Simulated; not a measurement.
Run report: GaH2Cl3, nudged elastic band

System: GaH2Cl3.
Method: RKS PBE-D4/def2-SVP.

It belongs to a series of runs on one base structure; here: band between the two ends. Figures and captions count atoms from 1; the log counts them from 0 in places.

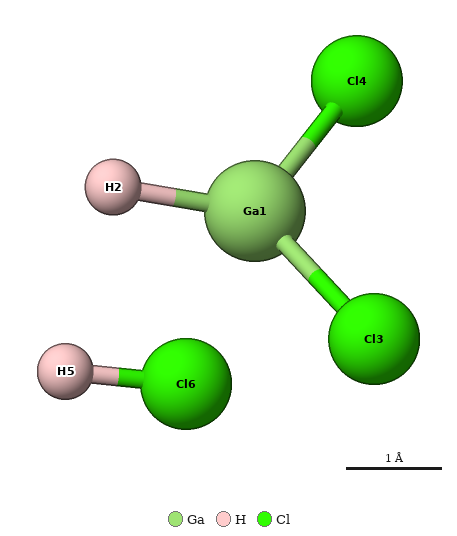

Fig. 1: The input geometry (ball-and-stick view, seen at a tilt; atoms are numbered from 1 in the order of the input). Sticks mark near contacts. Bond lengths as drawn: Cl–Ga 2.17 Å, Cl–H 1.30 Å and Ga–H 1.56 Å.

## The input
```yaml
crystal:
  periodic: [false, false, false]
  atoms:
    - { symbol: Ga, position_ang: [-0.174312, 0.607516, -0.570632] }
    - { symbol: H, position_ang: [1.358901, 0.583362, -0.880025] }
    - { symbol: Cl, position_ang: [-1.59532, -0.439462, -1.824687] }
    - { symbol: Cl, position_ang: [-1.041001, 2.112485, 0.722184] }
    - { symbol: H, position_ang: [1.368146, -1.484797, 1.190214] }
    - { symbol: Cl, position_ang: [0.083585, -1.379203, 1.362947] }
basis:
  gaussian: { orbitals: def2-SVP }
hamiltonian:
  xc: pbe
  dispersion: d4
neb:
  order_check: false
  images: 5
  f_tol: 0.03
  max_iterations: 60
  final_atoms:
    - { symbol: Ga, position_ang: [-0.79916259, 0.07039216, 0.10412229] }
    - { symbol: H, position_ang: [1.72725577, 0.12380181, -0.50099701] }
    - { symbol: Cl, position_ang: [-1.2672869, -0.45399824, -1.91918008] }
    - { symbol: Cl, position_ang: [-0.70737382, 2.13555529, 0.66509006] }
    - { symbol: H, position_ang: [1.71154961, -0.42019528, 0.04665655] }
    - { symbol: Cl, position_ang: [-0.66498307, -1.45565473, 1.60430919] }
  initial_path:
    images:
      - { positions_ang: [[-0.174312, 0.607516, -0.570632], [1.358901, 0.583362, -0.880025], [-1.59532, -0.439462, -1.824687], [-1.041001, 2.112485, 0.722184], [1.368146, -1.484797, 1.190214], [0.083585, -1.379203, 1.362947]] }
      - { positions_ang: [[-0.29733903, 0.53227087, -0.46799178], [1.3865902, 0.39333877, -0.68985521], [-1.53564501, -0.4449437, -1.86242485], [-0.97178205, 2.14030876, 0.70878387], [1.32497013, -1.20666934, 0.92099788], [0.09320476, -1.41440436, 1.39049109]] }
      - { positions_ang: [[-0.42036606, 0.45702574, -0.36535157], [1.4142794, 0.20331554, -0.49968541], [-1.47597002, -0.45042541, -1.9001627], [-0.90256311, 2.16813252, 0.69538375], [1.28179427, -0.92854167, 0.65178176], [0.10282452, -1.44960573, 1.41803518]] }
      - { positions_ang: [[-0.5433931, 0.38178061, -0.26271135], [1.4419686, 0.01329232, -0.30951562], [-1.41629503, -0.45590711, -1.93790055], [-0.83334416, 2.19595628, 0.68198362], [1.2386184, -0.65041401, 0.38256564], [0.11244428, -1.48480709, 1.44557927]] }
      - { positions_ang: [[-0.62864959, 0.27798446, -0.14043347], [1.53706433, 0.05012881, -0.37334275], [-1.36662565, -0.45527082, -1.93166039], [-0.79135405, 2.17582262, 0.67635243], [1.39626214, -0.57367443, 0.27059594], [-0.14669817, -1.47508964, 1.49848924]] }
      - { positions_ang: [[-0.71390609, 0.17418831, -0.01815559], [1.63216005, 0.08696531, -0.43716988], [-1.31695628, -0.45463453, -1.92542024], [-0.74936393, 2.15568895, 0.67072125], [1.55390587, -0.49693485, 0.15862624], [-0.40584062, -1.46537219, 1.55139922]] }
      - { positions_ang: [[-0.79916259, 0.07039216, 0.10412229], [1.72725577, 0.12380181, -0.50099701], [-1.2672869, -0.45399824, -1.91918008], [-0.70737382, 2.13555529, 0.66509006], [1.71154961, -0.42019528, 0.04665655], [-0.66498307, -1.45565473, 1.60430919]] }
```

Command:
```bash
dft run input.yaml --threads 2 --pin off --max-ram 3072MiB --backend cpu --events-out ev --progress --plain --runs-dir out
```

## Log
```
Engine: dft, aarch64-unknown-linux-gnu
Functional definition: PBE
  parameter kappa = 0.804
  parameter beta = 0.06672455060314922
  exchange = pbe_x(kappa = kappa, mu = beta*pi^2/3)
  correlation = pbe_c(beta = beta)
1056 factors; their error is unknown
mean field evaluation 1: about -89938.0092 eV, gradient 3.3e1 eV
mean field evaluation 2: about -89935.5899 eV, gradient 5.2e1 eV
mean field evaluation 4: about -89939.7177 eV, gradient 1.3e0 eV
mean field evaluation 8: about -89939.6668 eV, gradient 1.4e-2 eV
mean field -89939.66679804 eV, -3305.2217915323 hartree, gradient 4.2e-5 eV, S^2 0.000000; 0 other end points of the search recorded, 0 dependent functions left out
the calculation of the forces begins
reference -89939.66683474 eV, -3305.2217928808 hartree; 42, 42 occupied and 54, 54 virtual orbitals, 1056 factors
1056 factors; their error is unknown
mean field evaluation 16: about -89934.6973 eV, gradient 5.9e1 eV
mean field -89940.29909730 eV, -3305.2450281014 hartree, gradient 5.6e-5 eV, S^2 0.000000; 0 other end points of the search recorded, 0 dependent functions left out
[... from here on the field's lines of each further geometry are left out, up to the last ...]
NEB iter   1: max|band force component| = 2.939e0 eV/Å  barrier→ = 0.8729 eV  barrier← = 1.5086 eV  Δτ_max = 0.2000 Å  (166 SCF iters)
NEB iter   2: max|band force component| = 9.730e-1 eV/Å  barrier→ = 0.4975 eV  barrier← = 1.1333 eV  Δτ_max = 0.1530 Å  (148 SCF iters)
NEB iter   3: max|band force component| = 5.867e-1 eV/Å  barrier→ = 0.4738 eV  barrier← = 1.1096 eV  Δτ_max = 0.0699 Å  (133 SCF iters)
NEB iter   4: max|band force component| = 2.465e-1 eV/Å  barrier→ = 0.4511 eV  barrier← = 1.0868 eV  CI = image 3  Δτ_max = 0.0272 Å  (132 SCF iters)
NEB iter   5: max|band force component| = 6.208e-2 eV/Å  barrier→ = 0.4495 eV  barrier← = 1.0852 eV  CI = image 3  Δτ_max = 0.0074 Å  (122 SCF iters)
NEB iter   6: max|band force component| = 4.833e-2 eV/Å  barrier→ = 0.4488 eV  barrier← = 1.0845 eV  CI = image 3  Δτ_max = 0.0051 Å  (116 SCF iters)
the calculation of the forces begins
reference -89940.22602168 eV, -3305.2423426220 hartree; 42, 42 occupied and 54, 54 virtual orbitals, 1056 factors
1056 factors; their error is unknown
mean field -89939.21051201 eV, -3305.2050233299 hartree, gradient 7.8e-6 eV, S^2 0.000000; 1 other end points of the search recorded, 0 dependent functions left out
the calculation of the forces begins
reference -89939.21054720 eV, -3305.2050246232 hartree; 42, 42 occupied and 54, 54 virtual orbitals, 1056 factors
NEB iter   7: max|band force component| = 8.856e-3 eV/Å  barrier→ = 0.4487 eV  barrier← = 1.0845 eV  CI = image 3  Δτ_max = 0.0000 Å  (235 SCF iters)
```

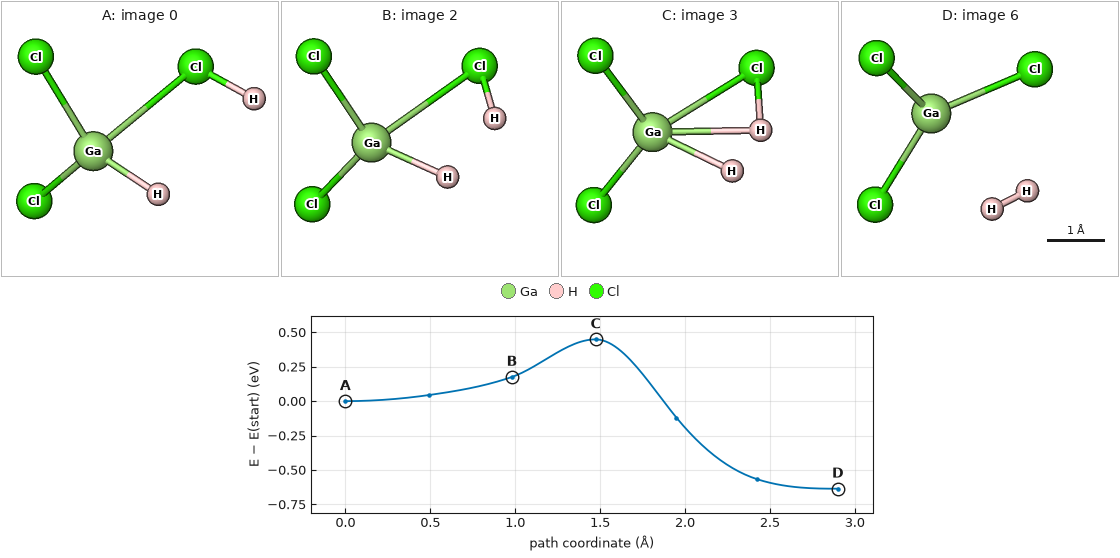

Fig. 2: Images of the last band (counted from 0; ball-and-stick, seen at a tilt) above the energy along the path; the line is a cubic interpolation that uses the forces. The highest image is number 3, 0.449 eV above the start and 1.084 eV above the end (the climbing image); the end lies 0.636 eV below the start. The path is 2.90 Å long. The band converged in 7 iterations.

```
Total energy: -89939.40444783 eV, -3305.2121503399 hartree
Atom 0 at    -0.323606     0.335625    -0.266097 Å, force     0.000506    -0.004489     0.003941 eV/Å
Atom 1 at     1.355527     0.064409    -0.360366 Å, force     0.001466     0.002095    -0.002300 eV/Å
Atom 2 at    -1.428916    -0.468865    -1.920109 Å, force    -0.000656     0.000463    -0.001848 eV/Å
Atom 3 at    -0.855267     2.170691     0.710871 Å, force    -0.000229     0.002111    -0.000288 eV/Å
Atom 4 at     1.126386    -0.692292     0.448786 Å, force     0.000087    -0.000135     0.000291 eV/Å
Atom 5 at     0.125875    -1.409668     1.386916 Å, force    -0.001174    -0.000046     0.000204 eV/Å
Dipole moment:     0.325169    -0.085761     0.015183 e Å
this run last wrote the band of iteration 7 to [file]
```

## The last band as extended XYZ (Å, eV, eV/Å)
```
6
Properties=species:S:1:pos:R:3:forces:R:3 image=0 energy=-89939.85314
Ga   -0.1743    0.6075   -0.5706   -0.0051   0.0031  -0.0045
H     1.3589    0.5834   -0.8800   -0.0018  -0.0051   0.0054
Cl   -1.5953   -0.4395   -1.8247    0.0019  -0.0047  -0.0014
Cl   -1.0410    2.1125    0.7222    0.0023   0.0021   0.0055
H     1.3681   -1.4848    1.1902    0.0227  -0.0035  -0.0014
Cl    0.0836   -1.3792    1.3629   -0.0200   0.0081  -0.0036
6
Properties=species:S:1:pos:R:3:forces:R:3 image=1 energy=-89939.80892
Ga   -0.1966    0.5464   -0.5046    0.0116   0.0256  -0.0285
H     1.3541    0.3899   -0.6852    0.0039   0.0602  -0.0611
Cl   -1.5663   -0.4357   -1.8577   -0.0204   0.0084   0.0098
Cl   -1.0073    2.1386    0.7116   -0.0234  -0.0049  -0.0035
H     1.3037   -1.2103    0.9286    0.0547  -0.1005   0.0888
Cl    0.1124   -1.4290    1.4074   -0.0265   0.0112  -0.0055
6
Properties=species:S:1:pos:R:3:forces:R:3 image=2 energy=-89939.67675
Ga   -0.2231    0.4764   -0.4289    0.0868   0.1315  -0.1509
H     1.3426    0.2189   -0.5121   -0.0051   0.1373  -0.1364
Cl   -1.5030   -0.4546   -1.8899   -0.0611   0.0161   0.0226
Cl   -0.9355    2.1565    0.7153   -0.0664  -0.0088  -0.0022
H     1.1480   -0.9379    0.6899    0.0095  -0.2344   0.2329
Cl    0.1709   -1.4594    1.4256    0.0364  -0.0418   0.0339
6
Properties=species:S:1:pos:R:3:forces:R:3 image=3 energy=-89939.40441
Ga   -0.3236    0.3356   -0.2661    0.0005  -0.0045   0.0039
H     1.3555    0.0644   -0.3604    0.0015   0.0021  -0.0023
Cl   -1.4289   -0.4689   -1.9201   -0.0007   0.0005  -0.0018
Cl   -0.8553    2.1707    0.7109   -0.0002   0.0021  -0.0003
H     1.1264   -0.6923    0.4488    0.0001  -0.0001   0.0003
Cl    0.1259   -1.4097    1.3869   -0.0012   0.0000   0.0002
6
Properties=species:S:1:pos:R:3:forces:R:3 image=4 energy=-89939.97192
Ga   -0.4823    0.1972   -0.0927   -0.5519  -0.4751   0.5963
H     1.4600    0.0138   -0.3319    0.3293  -0.1062   0.0349
Cl   -1.3635   -0.4406   -1.9420    0.1533   0.0514  -0.0187
Cl   -0.7952    2.1782    0.6694    0.1394  -0.0131  -0.0831
H     1.2777   -0.5413    0.2646    0.5524   0.5433  -0.6651
Cl   -0.0967   -1.4074    1.4325   -0.6224  -0.0002   0.1358
6
Properties=species:S:1:pos:R:3:forces:R:3 image=5 energy=-89940.42019
Ga   -0.6623    0.1057    0.0381   -0.1559  -0.0828   0.1169
H     1.5949    0.0637   -0.4105    0.1110   0.0552  -0.0795
Cl   -1.2951   -0.4285   -1.9402    0.0457   0.0028   0.0121
Cl   -0.7333    2.1617    0.6439    0.0405  -0.0215  -0.0121
H     1.4619   -0.4641    0.1470    0.1649   0.0769  -0.1127
Cl   -0.3660   -1.4386    1.5216   -0.2061  -0.0305   0.0753
6
Properties=species:S:1:pos:R:3:forces:R:3 image=6 energy=-89940.48890
Ga   -0.7992    0.0704    0.1041   -0.0026   0.0067  -0.0062
H     1.7273    0.1238   -0.5010   -0.0026   0.0054  -0.0048
Cl   -1.2673   -0.4540   -1.9192    0.0031   0.0003   0.0013
Cl   -0.7074    2.1356    0.6651    0.0033  -0.0026  -0.0012
H     1.7115   -0.4202    0.0467   -0.0057  -0.0045   0.0066
Cl   -0.6650   -1.4557    1.6043    0.0045  -0.0053   0.0043
```

## Key numbers

| quantity | value |
| --- | --- |
| outcome | converged |
| highest image above the start | 0.449 eV |
| highest image above the end | 1.085 eV |
| hardware | 2 threads of Arm Neoverse V1, 24 GiB of memory available, shared host |
| wall time | 70 s (CPU time 2.3 min) |
| peak memory | 0.15 GiB |

Whether the highest image is a saddle point, and of what order, was not checked.
